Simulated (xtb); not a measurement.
**BSiH2SClO (charge +1): property calculation**

The run: property calculation of BSiH2SClO, charge +1, multiplicity 2. Method and program: GFN2-xTB (xtb 6.7.1 later snapshot).

The geometry is that of the parent species in another charge or spin state. The geometry comes from this level: GFN2-xTB.

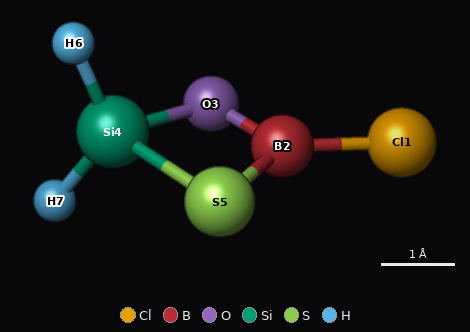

*The input geometry (ball-and-stick view, seen at a tilt; atoms are numbered from 1 in the order of the input).*

Bond lengths as drawn: B–Cl 1.69 Å, B–O 1.37 Å, B–S 1.82 Å, H–Si 1.45 Å, O–Si 1.66 Å and S–Si 2.18 Å.

Input (struc.xyz):
```
7
BClH2OSSi
Cl    -1.89982    -1.99118    -0.90213
B     -0.86274    -0.73001    -0.47152
O      0.15241    -0.86764     0.44077
Si     0.78705     0.66764     0.42981
S     -0.79539     1.00405    -1.03488
H      0.51403     1.29302     1.70395
H      2.10445     0.62411    -0.16600
```

File input.inp:
```
$cube
   step=0.4
$write
   density=true
   spin density=true
$end
```

Hardware: 1 thread of Arm Neoverse V1, 24 GiB of memory available, shared host.

Run as:
```bash
xtb --gfn 2 -c 1 --uhf 1 --input input.inp -- struc.xyz | tee out.txt
```

What the program printed:
```
* xtb version 6.7.1
   ID    Z sym.   atoms
    1   17 Cl     1
    2    5 B      2
    3    8 O      3
    4   14 Si     4
    5   16 S      5
    6    1 H      6, 7

           -------------------------------------------------
          |                Calculation Setup                |
           -------------------------------------------------

          program call               : xtb --gfn 2 -c 1 --uhf 1 --input input.inp -- struc.xyz
          coordinate file            : struc.xyz
          omp threads                :                     1

           -------------------------------------------------
          |                 G F N 2 - x T B                 |
           -------------------------------------------------

      * Hamiltonian:
        H0-scaling (s, p, d)           1.850000    2.230000    2.230000
        zeta-weighting                 0.500000
      * Dispersion:
        s8                             2.700000
        a1                             0.520000
        a2                             5.000000
        s9                             5.000000
      * Repulsion:
        kExp                           1.500000    1.000000
        rExp                           1.000000
      * Coulomb:
        alpha                          2.000000
        third order                    shell-resolved
        anisotropic                    true
        a3                             3.000000
        a5                             4.000000
        cn-shift                       1.200000
        cn-exp                         4.000000
        max-rad                        5.000000

          ...................................................
          :                      SETUP                      :
          :.................................................:
          :  # basis functions                  40          :
          :  # atomic orbitals                  37          :
          :  # shells                           15          :
          :  # electrons                        27          :
          :  max. iterations                   250          :
          :  Hamiltonian                  GFN2-xTB          :
          :  restarted?                      false          :
          :  GBSA solvation                  false          :
          :  PC potential                    false          :
          :  electronic temp.          300.0000000     K    :
          :  accuracy                    1.0000000          :
          :  -> integral cutoff          0.2500000E+02      :
          :  -> integral neglect         0.1000000E-07      :
          :  -> SCF convergence          0.1000000E-05 Eh   :
          :  -> wf. convergence          0.1000000E-03 e    :
          :  Broyden damping             0.4000000          :
          :  net charge                          1          :
          :  unpaired electrons                  1          :
          ...................................................

 iter      E             dE          RMSdq      gap      omega  full diag
   1    -15.4051890 -0.154052E+02  0.115E+01    5.10       0.0  T
   2    -15.5329467 -0.127758E+00  0.650E+00    4.19       1.0  T
   3    -15.5027151  0.302316E-01  0.527E+00    5.00       1.0  T
   4    -15.5352073 -0.324922E-01  0.335E+00    4.61       1.0  T
   5    -15.5447592 -0.955192E-02  0.177E+00    4.68       1.0  T
   6    -15.5470522 -0.229292E-02  0.921E-01    4.82       1.0  T
   7    -15.5462744  0.777790E-03  0.954E-01    4.81       1.0  T
   8    -15.5477823 -0.150789E-02  0.409E-01    4.77       1.0  T
   9    -15.5480401 -0.257848E-03  0.175E-01    4.82       1.0  T
  10    -15.5479987  0.414280E-04  0.202E-01    4.79       1.0  T
  11    -15.5479563  0.423879E-04  0.267E-01    4.79       1.0  T
  12    -15.5480694 -0.113120E-03  0.111E-01    4.79       1.0  T
  13    -15.5480929 -0.235060E-04  0.243E-02    4.79       1.6  T
  14    -15.5480918  0.111997E-05  0.361E-02    4.79       1.0  T
  15    -15.5480928 -0.992235E-06  0.299E-02    4.79       1.3  T
  16    -15.5480944 -0.165967E-05  0.890E-03    4.79       4.2  T
  17    -15.5480946 -0.122555E-06  0.315E-03    4.79      12.0  T
  18    -15.5480946 -0.314679E-07  0.137E-03    4.79      27.6  T
  19    -15.5480946 -0.212707E-08  0.651E-04    4.79      58.0  T
  20    -15.5480946 -0.130221E-08  0.385E-04    4.79      98.3  T

   *** convergence criteria satisfied after 20 iterations ***

         #    Occupation            Energy/Eh            Energy/eV
      -------------------------------------------------------------
         1        2.0000           -1.2397822             -33.7362
       ...           ...                  ...                  ...
         8        2.0000           -0.7135464             -19.4166
         9        2.0000           -0.6614031             -17.9977
        10        2.0000           -0.6572536             -17.8848
        11        2.0000           -0.6489660             -17.6593
        12        1.9999           -0.6342053             -17.2576
        13        1.7767           -0.6268500             -17.0575
        14        1.2234           -0.6244822             -16.9930 (HOMO)
        15                         -0.4484006             -12.2016 (LUMO)
        16                         -0.4468795             -12.1602
        17                         -0.4208111             -11.4509
        18                         -0.3598303              -9.7915
        19                         -0.3504113              -9.5352
       ...                                ...                  ...
        37                          0.5682516              15.4629
      -------------------------------------------------------------
                  HL-Gap            0.1760815 Eh            4.7914 eV
             Fermi-level           -0.5810536 Eh          -15.8113 eV

 SCC (total)                   0 d,  0 h,  0 min,  0.009 sec
 SCC setup                      ...        0 min,  0.000 sec (  0.826%)
 Dispersion                     ...        0 min,  0.000 sec (  0.286%)
 classical contributions        ...        0 min,  0.000 sec (  0.060%)
 integral evaluation            ...        0 min,  0.001 sec ( 11.192%)
 iterations                     ...        0 min,  0.006 sec ( 67.979%)
 molecular gradient             ...        0 min,  0.002 sec ( 18.201%)
 printout                       ...        0 min,  0.000 sec (  1.300%)

         :::::::::::::::::::::::::::::::::::::::::::::::::::::
         ::                     SUMMARY                     ::
         :::::::::::::::::::::::::::::::::::::::::::::::::::::
         :: total energy             -15.481302637309 Eh    ::
         :: gradient norm              0.056699663554 Eh/a0 ::
         :: HOMO-LUMO gap              4.791422677554 eV    ::
         ::.................................................::
         :: SCC energy               -15.548093196705 Eh    ::
         :: -> isotropic ES            0.163862279883 Eh    ::
         :: -> anisotropic ES         -0.001862947093 Eh    ::
         :: -> anisotropic XC         -0.007121138717 Eh    ::
         :: -> dispersion             -0.005064638310 Eh    ::
         :: repulsion energy           0.066790559396 Eh    ::
         :: add. restraining           0.000000000000 Eh    ::
         :: total charge               1.000000000008 e     ::
         :::::::::::::::::::::::::::::::::::::::::::::::::::::

           -------------------------------------------------
          |                Property Printout                |
           -------------------------------------------------

    * Orbital Energies and Occupations

         #    Occupation            Energy/Eh            Energy/eV
      -------------------------------------------------------------
         1        2.0000           -1.2397822             -33.7362
         2        2.0000           -1.0225427             -27.8248
         3        2.0000           -0.9350787             -25.4448
         4        2.0000           -0.8701393             -23.6777
         5        2.0000           -0.7756250             -21.1058
         6        2.0000           -0.7418365             -20.1864
         7        2.0000           -0.7311540             -19.8957
         8        2.0000           -0.7135464             -19.4166
         9        2.0000           -0.6614031             -17.9977
        10        2.0000           -0.6572536             -17.8848
        11        2.0000           -0.6489660             -17.6593
        12        1.9999           -0.6342053             -17.2576
        13        1.7767           -0.6268500             -17.0575
        14        1.2234           -0.6244822             -16.9930 (HOMO)
        15                         -0.4484006             -12.2016 (LUMO)
        16                         -0.4468795             -12.1602
        17                         -0.4208111             -11.4509
        18                         -0.3598303              -9.7915
        19                         -0.3504113              -9.5352
        20                         -0.2939655              -7.9992
        21                         -0.2861975              -7.7878
        22                         -0.2369737              -6.4484
        23                         -0.2179875              -5.9317
        24                         -0.2026522              -5.5144
        25                         -0.1988151              -5.4100
       ...                                ...                  ...
        37                          0.5682516              15.4629
      -------------------------------------------------------------
                  HL-Gap            0.1760815 Eh            4.7914 eV
             Fermi-level           -0.5810536 Eh          -15.8113 eV

     #   Z          covCN         q      C6AA      α(0)
     1  17          0.846     0.087    96.561    15.033
     2   5          3.106     0.411    15.486     6.564
     3   8          1.593    -0.361    20.144     6.057
     4  14          4.082     0.622    93.772    18.517
     5  16          1.821     0.099   137.074    19.706
     6   1          0.923     0.071     2.072     2.251
     7   1          0.922     0.071     2.072     2.251

 Mol. C6AA /au·bohr⁶  :       1786.028734
 Mol. C8AA /au·bohr⁸  :      78781.712519
 Mol. α(0) /au        :         70.378393

Wiberg/Mayer (AO) data.
largest (>0.10) Wiberg bond orders for each atom

 ---------------------------------------------------------------------------
     #   Z sym  total        # sym  WBO       # sym  WBO       # sym  WBO
 ---------------------------------------------------------------------------
     1  17      1.455 --     2      1.245     5      0.103
     2   5      3.443 --     1      1.245     3      1.200     5      0.977
     3   8      2.365 --     2      1.200     4      0.994
     4  14      3.464 --     3      0.994     6      0.851     7      0.851
                             5      0.714
     5  16      1.948 --     2      0.977     4      0.714     1      0.103
     6   1      0.985 --     4      0.851
     7   1      0.985 --     4      0.851
 ---------------------------------------------------------------------------

Topologies differ in total number of bonds
Writing topology from bond orders to xtbtopo.mol

molecular dipole:
                 x           y           z       tot (Debye)
 q only:        0.042       0.927      -0.296
   full:       -0.249       0.270      -0.309       1.219
molecular quadrupole (traceless):
                xx          xy          yy          xz          yz          zz
 q only:        2.589       5.491      -0.506       3.328       3.544      -2.084
  q+dip:        2.694       6.305      -0.580       0.845       5.221      -2.114
   full:        2.996       7.027      -0.419       2.355       5.143      -2.577

 cube_pthr     :   0.050
 cube_step     :   0.400
 cube_boundoffset     :   3.000
 non-zero P (%):   2.317   nmat:      19
 Grid Boundaries (x y z) :
   6.9768341429574861        5.4434536736567214        6.2199988300469995
  -6.5901394860764047       -6.7627848648217288       -4.9556397718472009
 Total # of points       29512
 writing spindensity.cub
 N    (numint) :  0.877
cpu  time for cube

 cube_pthr     :   0.050
 cube_step     :   0.400
 cube_boundoffset     :   3.000
 non-zero P (%):  20.854   nmat:     171
 Grid Boundaries (x y z) :
   6.9768341429574861        5.4434536736567214        6.2199988300469995
  -6.5901394860764047       -6.7627848648217288       -4.9556397718472009
 Total # of points       29512
 writing density.cub
 N    (numint) : 23.203
cpu  time for cube

           -------------------------------------------------
          | TOTAL ENERGY              -15.481302637309 Eh   |
          | GRADIENT NORM               0.056699663554 Eh/α |
          | HOMO-LUMO GAP               4.791422677554 eV   |
           -------------------------------------------------

------------------------------------------------------------------------
------------------------------------------------------------------------
 total:
 *  cpu-time:     0 d,  0 h,  0 min,  0.386 sec
 * ratio c/w:     1.000 speedup
 SCF:
 *  cpu-time:     0 d,  0 h,  0 min,  0.009 sec
 * ratio c/w:     1.000 speedup
```

Key numbers:

```json
{"quantity": "outcome", "value": "converged"}
{"quantity": "electrons treated", "value": "27"}
{"quantity": "total energy", "value": "−15.481303 hartree"}
{"quantity": "dispersion energy", "value": "−0.005065 hartree"}
{"quantity": "basis functions", "value": "40"}
{"quantity": "peak memory", "value": "0.074 GiB"}
```
